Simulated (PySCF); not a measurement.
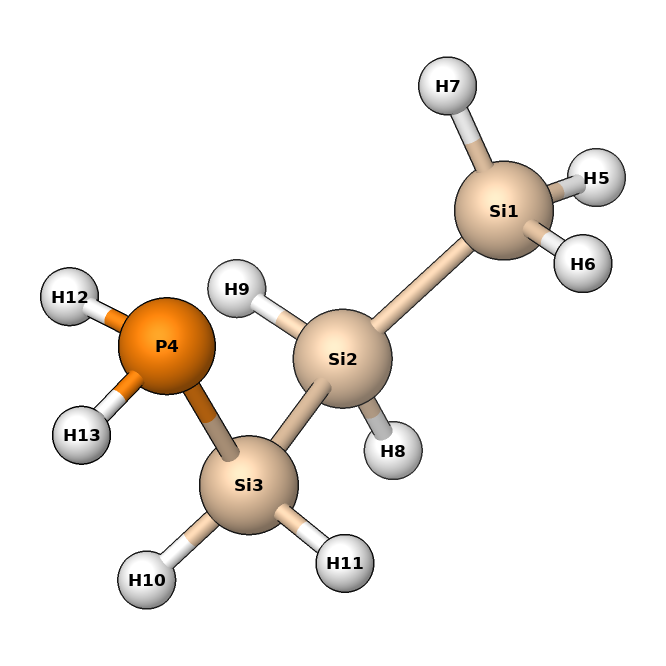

The computed structure is the end point of a GFN2-xTB optimisation. No frequency run is at hand to confirm it as a minimum. Method: B3LYP/pcJ-1 indirect spin-spin coupling, non-relativistic, gas phase (PySCF 2.14.0). Isotopes: 1H, 31P, 29Si.

Give the spin–spin coupling constants of these pairs, with the number of bonds between them: Si1/H5, Si1/Si2, Si1/H6, Si3/P4, P4/H12, Si1/H8, Si2/H10, P4/H10, Si1/H10, P4/H9.

```csv
pair,bonds apart,J (Hz)
"Si1, H5",1,−208.5
"Si1, Si2",1,75.8
"Si1, H6",1,−204.1
"Si3, P4",1,47.3
"P4, H12",1,198.6
"Si1, H8",2,−4.6
"Si2, H10",2,−9.8
"P4, H10",2,6.3
"Si1, H10",3,−10.6
"P4, H9",3,−2.2
```

The geometry is semi-empirical. Around P, Si such bond lengths and angles can be off by a tenth of an ångström or more and by several degrees, and values that hang on the shape move with them.

The B3LYP/pcJ-1 indirect spin-spin coupling run behind this (13 atoms in its input) took 90 s of wall time on one thread of Arm Neoverse N1, with a peak memory of 0.87 GiB. The host was shared with other jobs.
